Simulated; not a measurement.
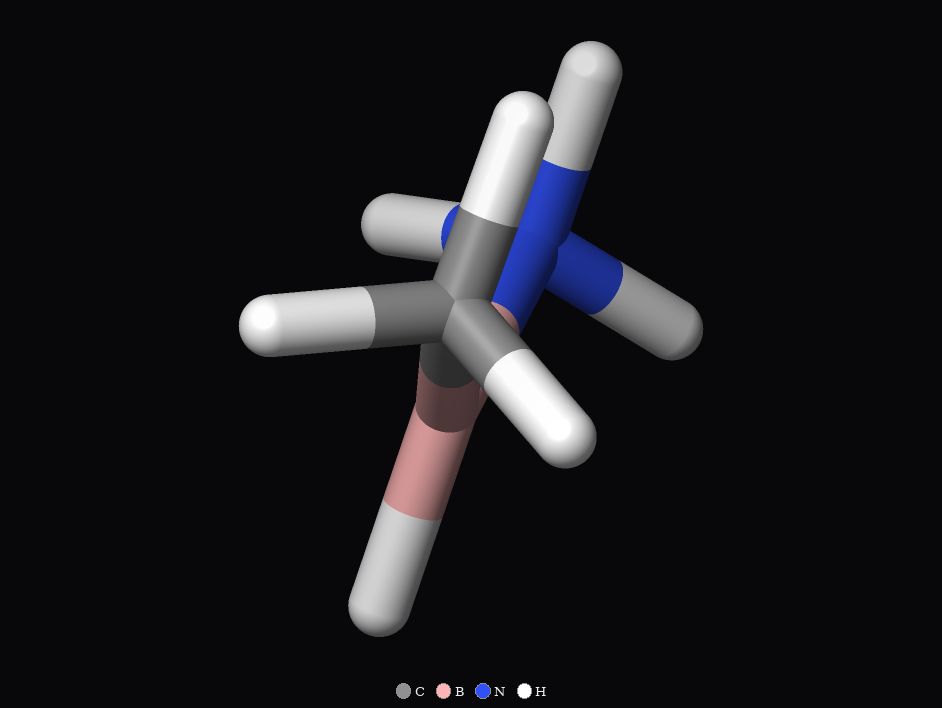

Charge +1, singlet. The computed structure is the end point of a PBE0-D4/def2-TZVP optimisation. No frequency run is at hand to confirm it as a minimum. Properties computed with RKS PBE0-D4/def2-TZVPP.

Predict the main results.

The species is CH₇BN⁺ (`CB[NH3+]`).
- HOMO energy (Kohn–Sham orbital): −15.22 eV
- LUMO energy (Kohn–Sham orbital): −6.76 eV
- HOMO–LUMO gap: 8.47 eV
- dispersion correction: −7.7 kJ/mol

Timing: the PBE0-D4/def2-TZVPP run behind this (10 atoms in its input) took 2.1 s of wall time on 2 threads of Arm Neoverse V1. The host was shared, so the time is rough. The program was a development build.
